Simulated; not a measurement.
# Which metal contacts honeycomb BP? The Schottky-Mott estimate

If a metal and one layer of honeycomb BP lined up by their vacuum levels alone, the barrier for electrons would be the work function less the affinity, and that for holes the ionisation energy less the work function. What does that give for common contact metals?

How it was computed: unnamed code, plane waves with PAW datasets (the program's set soft_2), PBE. Layers: cell and atoms relaxed with a dispersion term, band edges read against the vacuum level. Here the gap is 0.89 eV, the ionisation energy 5.11 eV and the affinity 4.22 eV. Metals: relaxed slabs of 7 layers at the tabulated experimental lattice constant, Fermi-Dirac smearing of 0.1 eV, Ni with spin. Labels allow 0.1 eV either way.

The runs side by side:

| metal | work function (eV) | barrier for electrons (eV) | barrier for holes (eV) | by the rule |
| --- | --- | --- | --- | --- |
| Sc(0001) | 3.59 | −0.63 | 1.52 | no barrier for electrons |
| Al(111) | 4.03 | −0.19 | 1.08 | no barrier for electrons |
| Hf(0001) | 4.33 | 0.11 | 0.78 | favours electrons |
| Ti(0001) | 4.37 | 0.15 | 0.74 | favours electrons |
| Ag(111) | 4.49 | 0.27 | 0.62 | favours electrons |
| Mo(110) | 4.56 | 0.34 | 0.55 | favours electrons |
| Cu(111) | 4.82 | 0.60 | 0.29 | favours holes |
| W(110) | 4.84 | 0.62 | 0.27 | favours holes |
| Ru(0001) | 5.01 | 0.79 | 0.10 | favours holes |
| Ni(111) | 5.06 | 0.84 | 0.05 | at the valence edge |
| Pd(111) | 5.24 | 1.02 | −0.13 | no barrier for holes |
| Au(111) | 5.27 | 1.05 | −0.16 | no barrier for holes |
| Pt(111) | 5.71 | 1.49 | −0.60 | no barrier for holes |

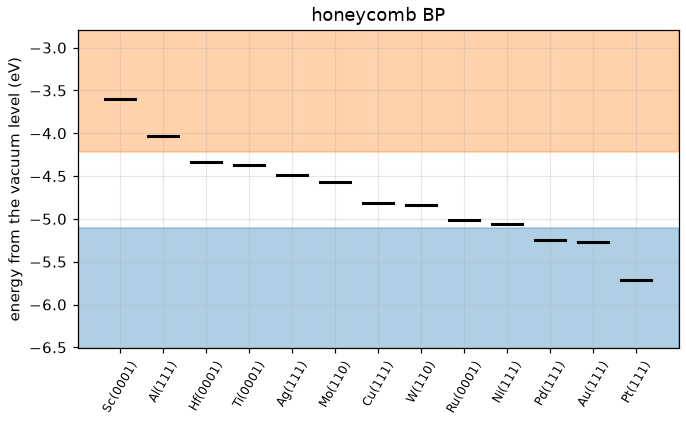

Fermi levels of the metals (black) against the layer's valence band (blue) and conduction band (orange).

**Reading.** By the rule the Fermi level lies over the conduction edge for 2, inside the gap for 8 and under the valence edge for 3 of the 13 metals. The middle of the gap lies 4.67 eV under the vacuum level: metals with a smaller work function favour electrons, those with a larger one holes. Worked for Cu(111): 4.82 − 4.22 = 0.60 eV and 5.11 − 4.82 = 0.29 eV, which add up to the gap, 0.89 eV.

**Limits.** This is the limit without any interaction. A real contact lowers the metal's work function by compressing its electron tail, moves charge and can pin the Fermi level, so barriers at bonded contacts depend far less on the metal; van der Waals contacts come nearer to the rule. The layer is built from a prototype, and its stability was not tested. PBE gaps usually lie under quasiparticle gaps, which makes the two barriers together too small, and a missing barrier can be an artefact of that. Spin-orbit coupling is left out. The table is a selection: not every member that was run is listed.

Measured cost of this study's runs, whether or not they are used above, on shared hosts:

| run | level | formula | atoms | k-mesh | cutoff | hardware | runs | wall time |
| --- | --- | --- | --- | --- | --- | --- | --- | --- |
| cell relaxation | PBE-D3(BJ) | BP | 2 | 12×12×1 | 420 eV | 2 threads of Arm Neoverse V1 | 1 | 9.5 s |
| SCF, bands and DOS | PBE-D3(BJ) | BP | 2 | 18×18×1 | 420 eV | 2 threads of Arm Neoverse V1 | 1 | 5.2 s |
| SCF and bands | PBE-D3(BJ) | BP | 2 | 18×18×1 | 420 eV | 2 threads of Arm Neoverse V1 | 2 | 5.6 s each |
| SCF | PBE | Sc | 7 | 14×14×1 | 420 eV to 1350 eV | 2 threads of Intel Xeon 6975P-C (Granite Rapids) | 3 | 40 s to 3.2 min each |
| SCF | LDA | Sc | 7 | 14×14×1 | 420 eV to 1061.2 eV | 2 threads of Intel Xeon 6975P-C (Granite Rapids) | 2 | 42 s to 3.1 min each |
| SCF | PBEsol | Sc | 7 | 14×14×1 | 420 eV | 2 threads of Intel Xeon 6975P-C (Granite Rapids) | 1 | 42 s |
| SCF | RPBE | Sc | 7 | 14×14×1 | 420 eV | 2 threads of Intel Xeon 6975P-C (Granite Rapids) | 1 | 43 s |
| SCF | r2SCAN | Sc | 7 | 14×14×1 | 500 eV | 2 threads of Intel Xeon 6975P-C (Granite Rapids) | 1 | 67 s |
| relaxation of atoms | PBE | Sc | 7 | 14×14×1 | 420 eV | 2 threads of Intel Xeon 6975P-C (Granite Rapids) | 1 | 50 s |
| SCF | PBE | Al | 7 | 16×16×1 | 420 eV to 570 eV | 2 threads of Arm Neoverse V2 | 3 | 8.6 to 12 s each |
| SCF | LDA | Al | 7 | 16×16×1 | 420 eV to 598.7 eV | 2 threads of Arm Neoverse V2 | 2 | 8.1 to 12 s each |
| SCF | PBEsol | Al | 7 | 16×16×1 | 420 eV | 2 threads of Arm Neoverse V2 | 1 | 7.6 s |
| SCF | RPBE | Al | 7 | 16×16×1 | 420 eV | 2 threads of Arm Neoverse V2 | 1 | 7.6 s |
| SCF | r2SCAN | Al | 7 | 16×16×1 | 500 eV | 2 threads of Arm Neoverse V2 | 1 | 16 s |
| relaxation of atoms | PBE | Al | 7 | 16×16×1 | 420 eV | 2 threads of Arm Neoverse V2 | 1 | 13 s |
| SCF | PBE | Hf | 7 | 15×15×1 | 420 eV to 1230 eV | 4 threads of Intel Xeon 6975P-C (Granite Rapids) | 3 | 51 s to 2.9 min each |
| SCF | LDA | Hf | 7 | 15×15×1 | 420 eV to 789.1 eV | 4 threads of Intel Xeon 6975P-C (Granite Rapids) | 2 | 45 to 48 s each |
| SCF | PBEsol | Hf | 7 | 15×15×1 | 420 eV | 4 threads of Intel Xeon 6975P-C (Granite Rapids) | 1 | 49 s |
| SCF | RPBE | Hf | 7 | 15×15×1 | 420 eV | 4 threads of Intel Xeon 6975P-C (Granite Rapids) | 1 | 49 s |
| SCF | r2SCAN | Hf | 7 | 15×15×1 | 500 eV | 4 threads of Intel Xeon 6975P-C (Granite Rapids) | 1 | 85 s |
| relaxation of atoms | PBE | Hf | 7 | 15×15×1 | 420 eV | 4 threads of Intel Xeon 6975P-C (Granite Rapids) | 1 | 2.8 min |
| SCF | PBE, spin-orbit | Hf | 7 | 15×15×1 | 420 eV | 4 threads of Intel Xeon 6975P-C (Granite Rapids) | 1 | 5.3 min |
| SCF | PBE | Ti | 7 | 16×16×1 | 420 eV to 1230 eV | 2 threads of Arm Neoverse N1 | 3 | 63 s to 7.6 min each |
| SCF | LDA | Ti | 7 | 16×16×1 | 420 eV to 1142.9 eV | 2 threads of Arm Neoverse N1 | 2 | 63 s to 6.5 min each |
| SCF | PBEsol | Ti | 7 | 16×16×1 | 420 eV | 2 threads of Arm Neoverse N1 | 1 | 62 s |
| SCF | RPBE | Ti | 7 | 16×16×1 | 420 eV | 2 threads of Arm Neoverse N1 | 1 | 60 s |
| SCF | r2SCAN | Ti | 7 | 16×16×1 | 500 eV | 2 threads of Arm Neoverse N1 | 1 | 2.1 min |
| relaxation of atoms | PBE | Ti | 7 | 16×16×1 | 420 eV | 2 threads of Arm Neoverse N1 | 1 | 3.1 min |
| SCF | PBE | various | 7 | 16×16×1 to 18×18×1 | 420 eV to 1800 eV | 4 threads of Arm Neoverse N1 | 24 | 37 s to 23 min each |
| SCF | LDA | various | 7 | 16×16×1 to 18×18×1 | 420 eV to 1251.7 eV | 4 threads of Arm Neoverse N1 | 16 | 36 s to 5.9 min each |
| SCF | PBEsol | various | 7 | 16×16×1 to 18×18×1 | 420 eV | 4 threads of Arm Neoverse N1 | 8 | 37 s to 1.7 min each |
| SCF | RPBE | various | 7 | 16×16×1 to 18×18×1 | 420 eV | 4 threads of Arm Neoverse N1 | 8 | 36 s to 1.7 min each |
| SCF | r2SCAN | various | 7 | 16×16×1 to 18×18×1 | 500 eV | 4 threads of Arm Neoverse N1 | 8 | 73 s to 3.1 min each |
| relaxation of atoms | PBE | various | 7 | 16×16×1 to 18×18×1 | 420 eV | 4 threads of Arm Neoverse N1 | 8 | 82 s to 4.4 min each |
| SCF | PBE, spin-orbit | various | 7 | 16×16×1 to 17×17×1 | 420 eV | 4 threads of Arm Neoverse N1 | 7 | 4.8 to 13 min each |
| SCF | PBE, spin-polarised | Ni | 7 | 19×19×1 | 420 eV to 1400 eV | 4 threads of Arm Neoverse N1 | 2 | 2.9 to 15 min each |
| SCF | LDA, spin-polarised | Ni | 7 | 19×19×1 | 420 eV to 1333.4 eV | 4 threads of Arm Neoverse N1 | 2 | 3.7 to 14 min each |
| SCF | PBEsol, spin-polarised | Ni | 7 | 19×19×1 | 420 eV | 4 threads of Arm Neoverse N1 | 1 | 2.9 min |
| SCF | RPBE, spin-polarised | Ni | 7 | 19×19×1 | 420 eV | 4 threads of Arm Neoverse N1 | 1 | 2.8 min |
| SCF | r2SCAN, spin-polarised | Ni | 7 | 19×19×1 | 500 eV | 4 threads of Arm Neoverse N1 | 1 | 34 min |
| relaxation of atoms | PBE, spin-polarised | Ni | 7 | 19×19×1 | 420 eV | 4 threads of Arm Neoverse N1 | 1 | 4.9 min |
